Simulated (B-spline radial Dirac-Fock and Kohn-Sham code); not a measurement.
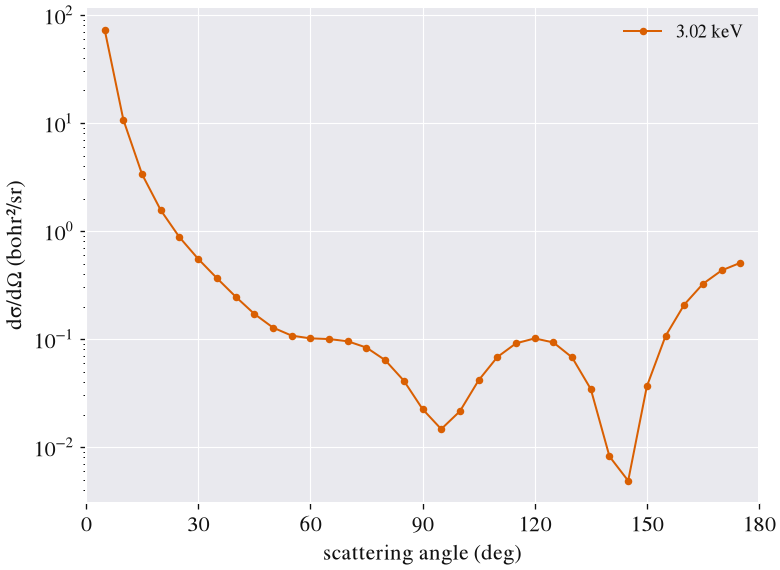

Differential cross section for elastic electron scattering against angle at 3.02 keV, computed at the marked angles. It refers to atomic Og. Level of theory: Dirac partial waves in the static Dirac–Fock field with Furness–McCarthy exchange, no polarisation or absorption; calculated with a B-spline radial atomic code.

What does this calculation give for the integrated and first transport cross sections at 3.02 keV, and for the share scattered backwards?

8.51 and 1.12 bohr²; 5.3 % goes into the backward hemisphere.
